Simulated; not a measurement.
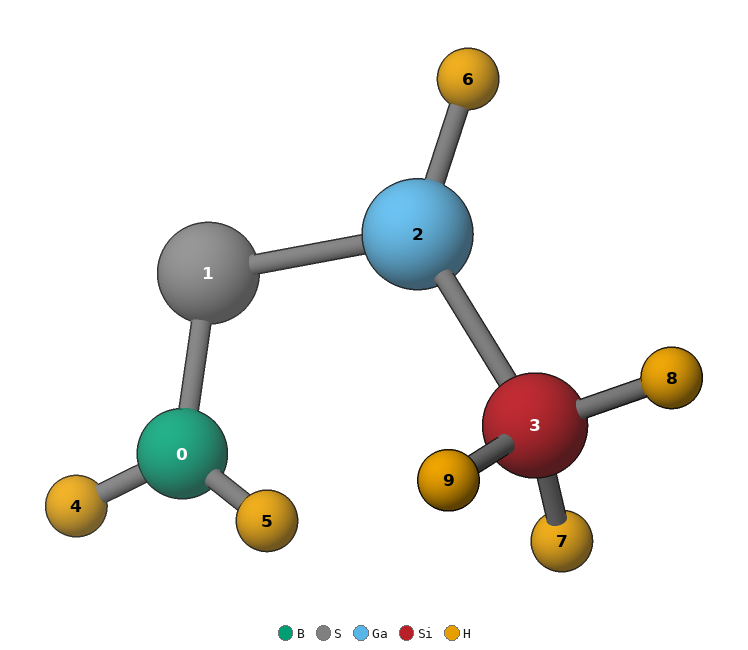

Starting geometry of the run. Atoms are numbered from 0, in the order of the input.

Input file:

```yaml
crystal:
  periodic: [false, false, false]
  atoms:
    - {symbol: B, position_ang: [-0.552028, 1.856537, -1.004115]}
    - {symbol: S, position_ang: [0.920494, 1.210795, -1.765892]}
    - {symbol: Ga, position_ang: [1.266844, -0.651197, -0.574954]}
    - {symbol: Si, position_ang: [-0.275797, -1.196467, 1.193024]}
    - {symbol: H, position_ang: [-0.993374, 2.877114, -1.438062]}
    - {symbol: H, position_ang: [-1.087203, 1.298350, -0.092270]}
    - {symbol: H, position_ang: [2.538895, -1.444158, -1.039696]}
    - {symbol: H, position_ang: [-1.649107, -1.371047, 0.648699]}
    - {symbol: H, position_ang: [0.131294, -2.464221, 1.858494]}
    - {symbol: H, position_ang: [-0.300018, -0.115717, 2.214772]}
basis:
  gaussian: {orbitals: "6-31G*"}
hamiltonian: {xc: {name: r2SCAN}}
md: {timestep: 1 fs, n_steps: 50, ensemble: nvt_nose_hoover, temperature: 1500, initial_velocities: maxwell_boltzmann, seed: 918}
```

It was started with:

```sh
dft run in.yaml --threads 2 --pin off --events-out ev --progress --plain --max-ram 32768MiB --backend cpu
```

Result (its end):

```
mean field -71853.93330134 eV, -2640.5833444789 hartree, gradient 9.5e-6 eV, S^2 0.000000; 1 other end points of the search recorded, 0 dependent functions left out
the calculation of the forces begins
reference -71853.93331548 eV, -2640.5833449988 hartree; 36, 36 occupied and 64, 64 virtual orbitals, 1221 factors
md step    50: t =    50.00 fs  T =   500.3 K  F+E_penalty+E_count = -71853.93330134 eV  E_kin = 0.517384 eV  conserved = -71853.50805326 eV  (30 SCF iters)
Total energy: -71853.93331548 eV, -2640.5833449988 hartree
Atom 0 at    -0.575137     1.796160    -0.885110 Å, force     0.195332    -1.676229     2.596305 eV/Å
Atom 1 at     0.865877     1.190154    -1.779995 Å, force    -0.093762     0.548277    -1.015733 eV/Å
Atom 2 at     1.333770    -0.664057    -0.579371 Å, force    -0.687435     0.073043     0.813438 eV/Å
Atom 3 at    -0.377081    -1.110260     1.167148 Å, force     0.643590    -0.185138    -1.157545 eV/Å
Atom 4 at    -1.526728     2.553042    -1.090660 Å, force     1.045449    -0.364755    -0.284120 eV/Å
Atom 5 at    -0.485623     1.121056     0.267461 Å, force    -0.900558     1.741843    -1.574090 eV/Å
Atom 6 at     2.577806    -1.545924    -0.895032 Å, force     0.220589     0.053545    -0.301326 eV/Å
Atom 7 at    -1.685367    -0.672027     0.411408 Å, force     0.808178    -0.770500     1.099104 eV/Å
Atom 8 at    -0.117535    -2.673689     1.307751 Å, force    -0.621638     1.379813     0.325129 eV/Å
Atom 9 at     0.055598    -0.210511     2.349856 Å, force    -0.609745    -0.799901    -0.501161 eV/Å
Dipole moment:    -0.031091    -0.202103     0.228336 e Å
```

The run converged.

Timing: the run behind this (10 atoms in its input) took 2.7 min of wall time on 2 threads of AMD EPYC 7R13. The host was shared, so the time is rough. The program was a development build.
